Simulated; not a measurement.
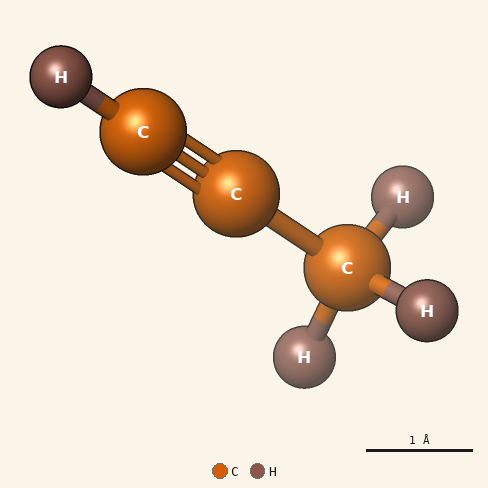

Depth is shown by fading: the farther an atom, the more it takes the colour of the background. Computed geometry: PBE-D4/def2-SVP optimisation. No frequency run is at hand to confirm it as a minimum. Masses are those of the most abundant isotopes; constants are for the rigid equilibrium geometry.

### What kind of rotor is it, and what are its rotational constants in GHz?

A prolate symmetric top (C3v): A = 156, B = C = 8.44 GHz.

A run of the calculation behind this (7 atoms in its input) took 2 s of wall time on 4 threads of Arm Neoverse V1. The host was shared, so the time is rough. The program was a development build.
